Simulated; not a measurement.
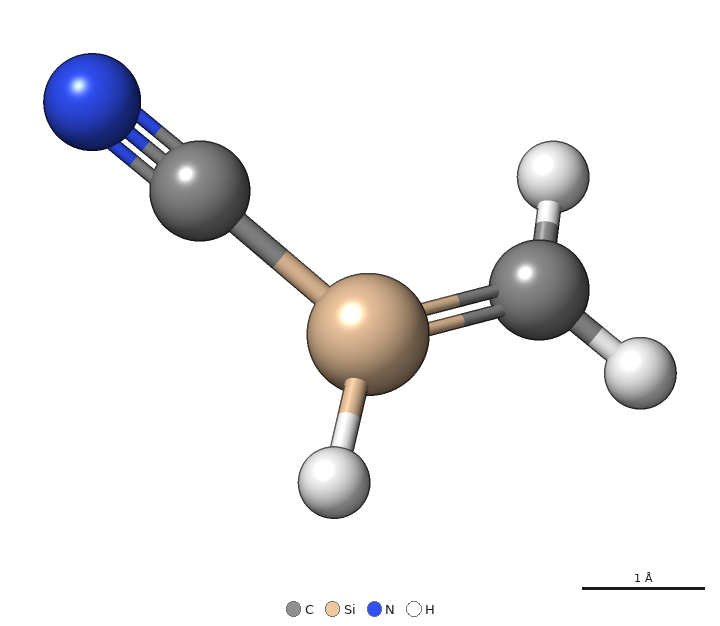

The picture shows a molecular structure as a ball-and-stick model. Multiple sticks mark multiple bonds (one Kekulé form).

Describe the molecule.

Formula C2H3NSi. Its SMILES string is `C=[SiH]C#N`. It has no ring. Among its groups: nitrile, Si–H bond. This geometry has Cs symmetry. All atoms lie on one plane. Coordination: 1 C trigonal planar; 1 Si trigonal planar; 1 C linear.

More results for the same structure follow; atom numbers are the same in all pictures, views and colours differ. Computed geometry: PBE0-D4/def2-TZVP optimisation. No frequency run is at hand to confirm it as a minimum.

### Shape

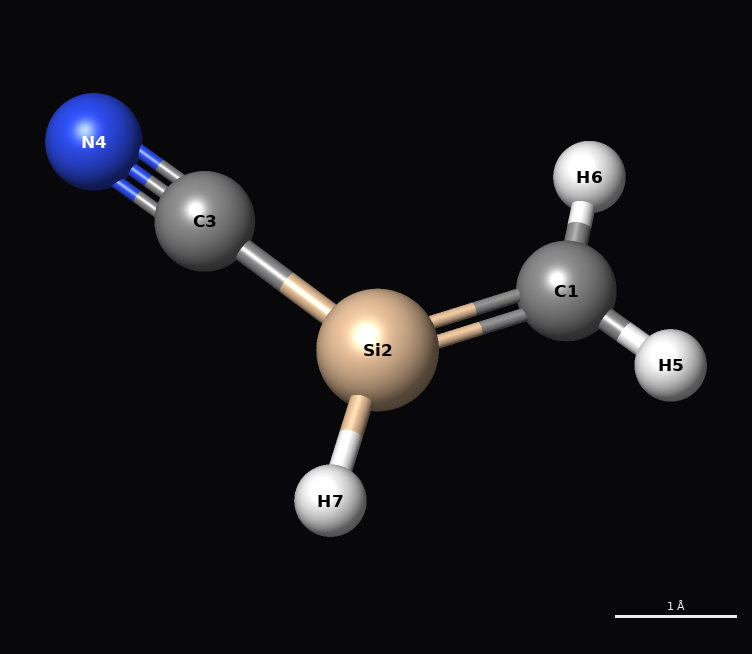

No frequency run is at hand to confirm it as a minimum.

Estimate the angles Si2–C1–H5, Si2–C1–H6, H5–C1–H6, C1–Si2–C3, C1–Si2–H7, C3–Si2–H7, Si2–C3–N4.

| angle | degrees |
| --- | --- |
| Si2–C1–H5 | 121.7 |
| Si2–C1–H6 | 122.0 |
| H5–C1–H6 | 116.3 |
| C1–Si2–C3 | 120.4 |
| C1–Si2–H7 | 127.2 |
| C3–Si2–H7 | 112.4 |
| Si2–C3–N4 | 178.9 |

### Electronic properties

No frequency run is at hand to confirm it as a minimum. Level of theory: RKS PBE0-D4/def2-TZVPP.

Computed properties:

- HOMO energy (Kohn–Sham orbital): −7.29 eV
- LUMO energy (Kohn–Sham orbital): −2.30 eV
- HOMO–LUMO gap: 4.99 eV
- dispersion correction: −11.2 kJ/mol

### Dipole moment

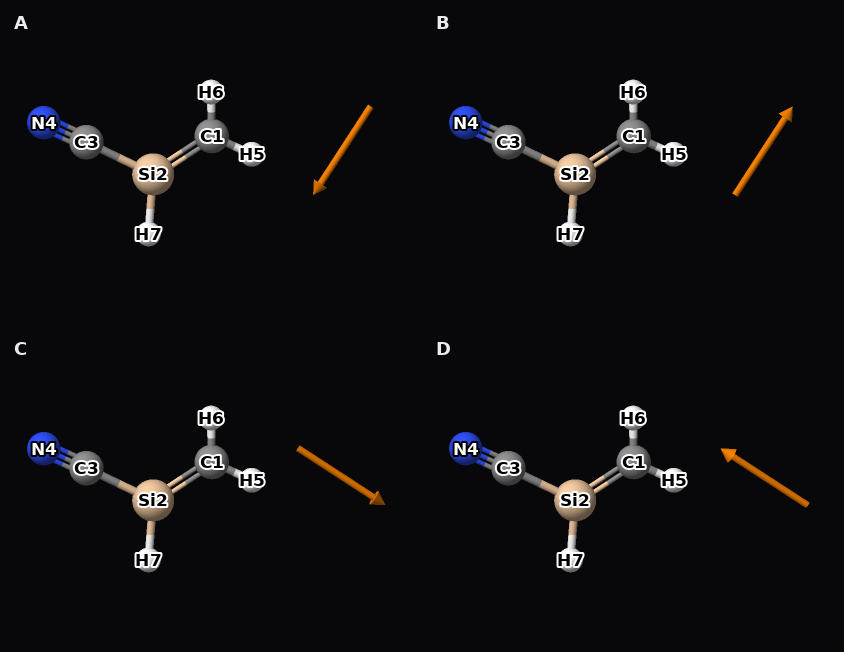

The same molecule four times, each with an arrow. No frequency run is at hand to confirm it as a minimum. Method: RKS PBE0-D4/def2-TZVP.

**Which arrow points along the dipole moment, from the negative to the positive end?**

C. The dipole moment is 3.12 D; it points from the side of N4 to the side of H5 (the outermost atoms at the two ends).

### Charges

The questions are on Mulliken charges. No frequency run is at hand to confirm it as a minimum. Properties computed with RKS PBE0-D4/def2-TZVP.

**Which atom carries the highest charge (most positive or least negative)?**

Si2 (0.31 e).

**And the lowest?**

C1 (−0.44 e).

List the Mulliken charges.

```
atom  value (e)
  C1      −0.44
 Si2       0.31
  C3      −0.22
  N4      −0.02
  H5       0.16
  H6       0.17
  H7       0.03
```

Mulliken values depend strongly on the basis set and can even reverse the polarity of a bond.

Wall time of the runs with 7 atoms in the input: PBE0-D4/def2-TZVPP, 1.4 s; PBE0-D4/def2-TZVP relaxation, 12 s. They ran on 2 threads of Intel Xeon 6975P-C. Launch command: `dft run in.yaml --threads 2 --pin off --events-out ev --progress --plain --max-ram 4352MiB`. The times give a sense of scale, and aren't a controlled comparison. The hosts were shared, and the program was a development build.
